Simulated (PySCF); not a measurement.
BH₃S₂: single-point calculation

The run: single-point calculation of BH₃S₂, SMILES SBS. Method and program: MP2/BFD-VDZ, RHF, core potentials bfd, SS(V)PE solvent benzene (PySCF 2.14.0).

The geometry comes from this level: PBE0-D4/def2-TZVP.

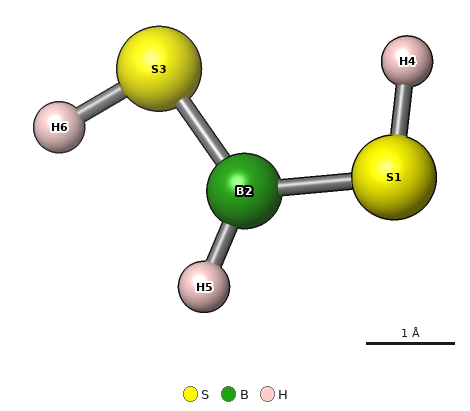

The structure as given in the input (ball-and-stick view, seen at a tilt; atoms are numbered from 1 in the order of the input).

Input (calc.py):
```python
from pyscf import gto, mp, solvent

molecule = gto.M(
    atom='''
S     -1.549386    -1.143662    -2.865770
B      0.172721    -0.857180     0.016819
S      0.629468     2.106667     1.568095
H     -2.164870     1.300321    -3.202330
H      1.011948    -2.763158     0.864550
H      1.979677     1.236070     3.531520
''',
    charge=0,
    verbose=3,
    basis='bfd-vdz',
    spin=0,
    ecp={'S': 'bfd', 'B': 'bfd', 'H': 'bfd'},
    max_memory=1860,
    unit='bohr',
)

mf = molecule.RHF()
mf = mf.PCM()
mf.with_solvent.method = 'SS(V)PE'
mf.with_solvent.eps = 2.2706
mf.level_shift = 0.5
mf.kernel()

pt = mp.MP2(mf).run()
energy = pt.e_tot
print(f'total energy: {energy:.8f} hartree')
```

Machine: 1 thread of Arm Neoverse V2, 24 GiB of memory available, shared host.

Run as:
```bash
OMP_NUM_THREADS=1 python calc.py
```

What the program printed:
```
WARN: PCM is an experimental feature. It is still in testing.
Features and APIs may be changed in the future.

converged SCF energy = -24.499919596533
E(RMP2) = -24.8527129389355  E_corr = -0.352793342402532
E(SCS-RMP2) = -24.8510735269199  E_corr = -0.351153930386912
total energy: -24.85271294 hartree
```

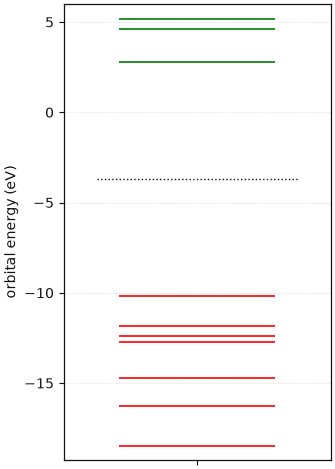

Orbital energies near the frontier (SCF reference); the dotted line parts filled from empty levels, and levels within 0.02 eV of each other stand side by side. Highest filled −10.16 eV, lowest empty 2.76 eV, 12.92 eV apart.

Summary:

- outcome: converged
- total energy: −24.852713 hartree
- SCF energy: −24.499920 hartree
- correlation energy: −0.352793 hartree
- solvation energy: −0.002521 hartree
- basis functions: 54
- HOMO of the SCF reference: −10.16 eV
- LUMO of the SCF reference: 2.76 eV
- wall time: 23 s
- peak memory: 0.22 GiB

Notes:

Settings chosen away from the usual ones: tied set to false; shift set to 0.5; basis set to BFD-VDZ (from LANL08); frozen set to 0 (from 1).
